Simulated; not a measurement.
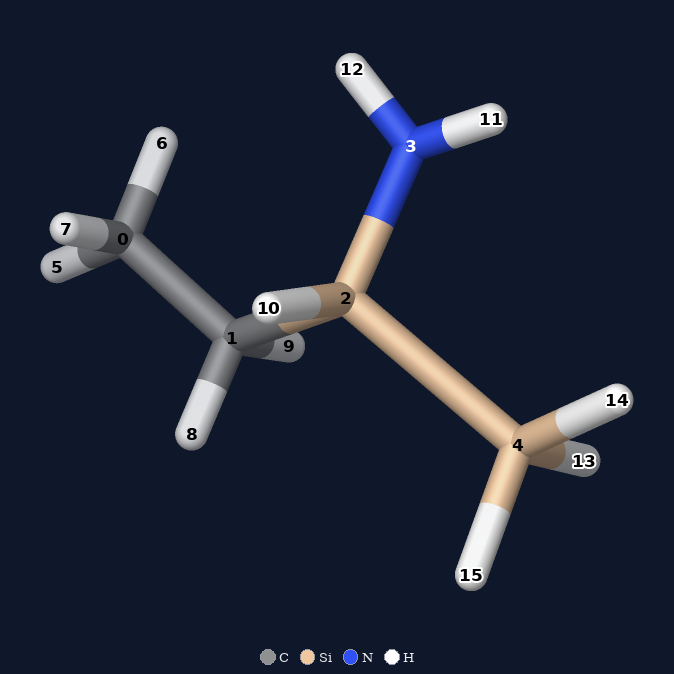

Starting geometry of the run. Atoms are numbered from 0, in the order of the input.

Input:

```yaml
crystal:
  periodic: [false, false, false]
  atoms:
    - {symbol: C, position_ang: [-0.967451, 0.110173, -2.156871]}
    - {symbol: C, position_ang: [-0.911145, 0.573723, -0.703114]}
    - {symbol: Si, position_ang: [0.626838, -0.001227, 0.203548]}
    - {symbol: N, position_ang: [0.705168, -1.727682, 0.143971]}
    - {symbol: Si, position_ang: [0.597908, 0.616394, 2.464307]}
    - {symbol: H, position_ang: [-1.854688, 0.493134, -2.667892]}
    - {symbol: H, position_ang: [-1.004103, -0.980444, -2.226798]}
    - {symbol: H, position_ang: [-0.093150, 0.448851, -2.719688]}
    - {symbol: H, position_ang: [-0.936206, 1.668329, -0.654240]}
    - {symbol: H, position_ang: [-1.790418, 0.218516, -0.155951]}
    - {symbol: H, position_ang: [1.794768, 0.684845, -0.444047]}
    - {symbol: H, position_ang: [1.318985, -2.212175, 0.779255]}
    - {symbol: H, position_ang: [0.702539, -2.190030, -0.752465]}
    - {symbol: H, position_ang: [-0.674992, 0.209012, 3.121950]}
    - {symbol: H, position_ang: [1.720878, -0.026468, 3.205538]}
    - {symbol: H, position_ang: [0.742070, 2.092250, 2.606697]}
basis:
  gaussian: {orbitals: def2-SVP}
hamiltonian: {xc: {name: BLYP}}
md: {timestep: 2 fs, n_steps: 50, ensemble: nvt_langevin, temperature: 1500, initial_velocities: maxwell_boltzmann, friction: 0.01, seed: 981}
```

Command:

```sh
dft run in.yaml --threads 2 --pin off --events-out ev --progress --plain --max-ram 32768MiB --backend cpu
```

Result (its end):

```
mean field -19486.85209309 eV, -716.1286057582 hartree, gradient 2.7e-5 eV, S^2 0.000000; 1 other end points of the search recorded, 0 dependent functions left out
the calculation of the forces begins
reference -19486.85250701 eV, -716.1286209694 hartree; 29, 29 occupied and 104, 104 virtual orbitals, 1518 factors
md step    50: t =   100.00 fs  T =  1112.3 K  F+E_penalty+E_count = -19486.85209309 eV  E_kin = 2.300398 eV  (33 SCF iters)
Total energy: -19486.85250701 eV, -716.1286209694 hartree
Atom 0 at    -1.473946     0.794569    -1.859129 Å, force    -3.352543     1.093080     0.920128 eV/Å
Atom 1 at    -1.492355     0.139505    -0.384150 Å, force     2.324810    -0.923169    -2.599037 eV/Å
Atom 2 at     0.380046     0.139255     0.193348 Å, force     0.546909    -1.077160    -1.293900 eV/Å
Atom 3 at     0.787739    -1.601644     0.164065 Å, force    -1.541794     2.195575    -1.134108 eV/Å
Atom 4 at     0.488418     0.734524     2.331719 Å, force    -1.383786    -0.344272     2.108991 eV/Å
Atom 5 at    -2.679190     0.896752    -2.252839 Å, force     3.085725    -0.828429     0.261884 eV/Å
Atom 6 at    -0.664157     0.541196    -2.630682 Å, force    -1.125342     0.035560     0.869454 eV/Å
Atom 7 at    -1.399378     1.838833    -1.472011 Å, force     0.647427     0.246270    -1.060053 eV/Å
Atom 8 at    -2.167811     0.714378     0.210622 Å, force    -0.714845     0.561433     0.886385 eV/Å
Atom 9 at    -1.765007    -0.940833    -0.376510 Å, force    -0.219242     0.176346     0.008635 eV/Å
Atom 10 at     1.523818     0.864731    -0.566621 Å, force    -0.836761    -0.140741    -0.106329 eV/Å
Atom 11 at    -0.029272    -2.196970     0.172001 Å, force     0.139331    -0.773348     0.283507 eV/Å
Atom 12 at     1.663550    -1.908784     0.497896 Å, force     1.172837    -0.999109     0.641507 eV/Å
Atom 13 at    -1.122013     0.689736     2.726092 Å, force     1.781532     0.255018     0.107817 eV/Å
Atom 14 at     1.197335    -0.436211     2.937307 Å, force    -0.296950    -0.557446     0.149393 eV/Å
Atom 15 at     1.400422     1.657416     3.045882 Å, force    -0.227309     1.080395    -0.044274 eV/Å
Dipole moment:    -0.103460    -0.091688    -0.160476 e Å
```

The run converged.

Cost: the run behind this (16 atoms in its input) took 1.8 min (wall time) on 2 threads of AMD EPYC 7R13. The host was shared, and the program was a development build.
